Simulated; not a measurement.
**Ra³⁺: atomic calculation**

The radium ion Ra³⁺ in the configuration [Xe] 4f14 5d10 6s2 6p5 (6p1/2: 2, 6p3/2: 3). Computed at this level: Dirac Kohn-Sham, LDA (Slater exchange, Perdew-Wang correlation), spin-unpolarised, spherical densities, finite nucleus (the in-house radial solver).

Key numbers:

- outcome: converged
- total energy: −25024.1074 hartree
- kinetic energy: 29933.1618 hartree
- electron–nucleus energy: −63902.1913 hartree
- Hartree energy: 9372.7744 hartree
- exchange–correlation energy: −427.852247 hartree
- radius at density 0.001 e/bohr³: 3.72 bohr
- SCF iterations: 15
- hardware: 1 CPU thread, shared host

Input file:
```
Z 88
configuration [Hg] 6p5
relativity Dirac
functional lda,pw
spin unpolarised
j_filling energy
nucleus finite rms 5.7211 fm
c 137.035999084
```

Energies in input and log are in hartree, lengths in bohr (the nuclear radius in fm).

Output:
```
1s1/2   1   2.0000       -3816.29703969
2s1/2   1   2.0000        -701.49109139
2p1/2   1   2.0000        -676.18688477
2p3/2   1   4.0000        -563.30157762
3s1/2   1   2.0000        -174.63970525
3p1/2   1   2.0000        -163.00298991
3p3/2   1   4.0000        -137.31278275
3d3/2   1   4.0000        -118.30778214
3d5/2   1   6.0000        -112.97498958
4s1/2   1   2.0000         -43.47651572
4p1/2   1   2.0000         -38.28660246
4p3/2   1   4.0000         -31.73657786
4d3/2   1   4.0000         -23.30851801
4d5/2   1   6.0000         -22.09122621
4f5/2   1   6.0000         -11.04664869
4f7/2   1   8.0000         -10.74392409
5s1/2   1   2.0000          -9.75647201
5p1/2   1   2.0000          -7.81654061
5p3/2   1   4.0000          -6.36791292
5d3/2   1   4.0000          -3.54204622
5d5/2   1   6.0000          -3.33611143
6s1/2   1   2.0000          -2.13957182
6p1/2   1   2.0000          -1.60683359
6p3/2   1   3.0000          -1.37521388
Etot -25024.107368815326
Ekin 29933.161779355523
Encl -63902.19133523824
Eh 9372.774434021554
Exc -427.8522469541599
err 3.3998276460035554e-09
it 15
```

Orbitals:

| orbital | occupation | energy (eV) | ⟨r⟩ (bohr) | outer maximum (bohr) |
| --- | --- | --- | --- | --- |
| 1s | 2 | −103846.7 | 0.01458 | 0.00879 |
| 2s | 2 | −19088.5 | 0.06050 | 0.0519 |
| 2p1/2 | 2 | −18400.0 | 0.04923 | 0.0374 |
| 2p3/2 | 4 | −15328.2 | 0.05891 | 0.0459 |
| 3s | 2 | −4752.2 | 0.1573 | 0.146 |
| 3p1/2 | 2 | −4435.5 | 0.1481 | 0.136 |
| 3p3/2 | 4 | −3736.5 | 0.1656 | 0.153 |
| 3d3/2 | 4 | −3219.3 | 0.1432 | 0.118 |
| 3d5/2 | 6 | −3074.2 | 0.1484 | 0.122 |
| 4s | 2 | −1183.1 | 0.3440 | 0.327 |
| 4p1/2 | 2 | −1041.8 | 0.3431 | 0.323 |
| 4p3/2 | 4 | −863.596 | 0.3789 | 0.356 |
| 4d3/2 | 4 | −634.257 | 0.3780 | 0.345 |
| 4d5/2 | 6 | −601.133 | 0.3891 | 0.355 |
| 4f5/2 | 6 | −300.595 | 0.3850 | 0.305 |
| 4f7/2 | 8 | −292.357 | 0.3907 | 0.310 |
| 5s | 2 | −265.487 | 0.7320 | 0.689 |
| 5p1/2 | 2 | −212.699 | 0.7672 | 0.713 |
| 5p3/2 | 4 | −173.280 | 0.8490 | 0.786 |
| 5d3/2 | 4 | −96.384 | 0.9773 | 0.868 |
| 5d5/2 | 6 | −90.780 | 1.008 | 0.893 |
| 6s | 2 | −58.221 | 1.648 | 1.51 |
| 6p1/2 | 2 | −43.724 | 1.848 | 1.66 |
| 6p3/2 | 3 | −37.421 | 2.058 | 1.86 |

Slater integrals of the outer shells (hartree):

```csv
integral,value
"F0(6p3/2,6p3/2)",0.4370
"F2(6p3/2,6p3/2)",0.2403
"F0(6p3/2,6p1/2)",0.4590
"F2(6p3/2,6p1/2)",0.2486
"G0(6p3/2,6p1/2)",0.4358
"G2(6p3/2,6p1/2)",0.2414
"F0(6p3/2,6s1/2)",0.4793
"G1(6p3/2,6s1/2)",0.2889
"F0(6p3/2,5d5/2)",0.5323
"F2(6p3/2,5d5/2)",0.1761
"G1(6p3/2,5d5/2)",0.0546
"G3(6p3/2,5d5/2)",0.0515
"F0(6p1/2,6p1/2)",0.4867
"F2(6p1/2,6p1/2)",0.2669
```

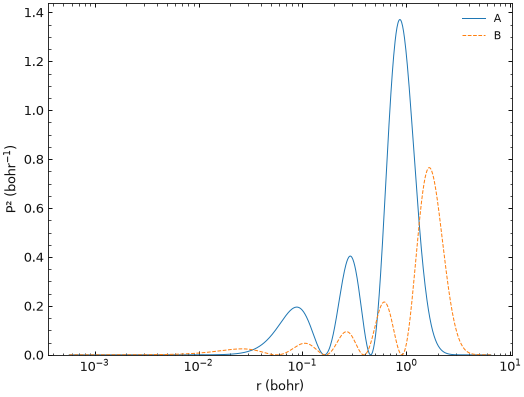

**Figure 1.** The radial probability densities P² (large components) of 6p1/2 and 5d3/2. A is 5d3/2; B is 6p1/2. 5d3/2: outer maximum at 0.868 bohr, ⟨r⟩ = 0.977 bohr, 2 nodes, eigenvalue −96.4 eV; 6p1/2: outer maximum at 1.66 bohr, ⟨r⟩ = 1.85 bohr, 4 nodes, eigenvalue −43.7 eV.

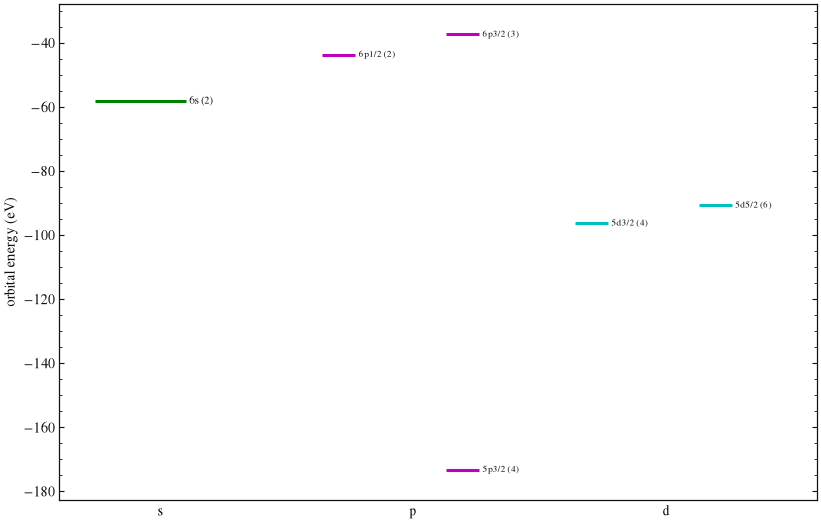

**Figure 2.** The outer levels are drawn by angular momentum (occupations in brackets, the lower j at the left of each column). The highest occupied level is 6p3/2 at −37.4 eV. The highest 3 occupied levels, from the top down, are 6p3/2 (−37.4 eV), 6p1/2 (−43.7 eV), 6s (−58.2 eV). Spin-orbit splittings: 6p 6.30 eV, 5d 5.60 eV.

Run time: the run behind this took 0.21 s of wall time on one thread (processor not recorded).
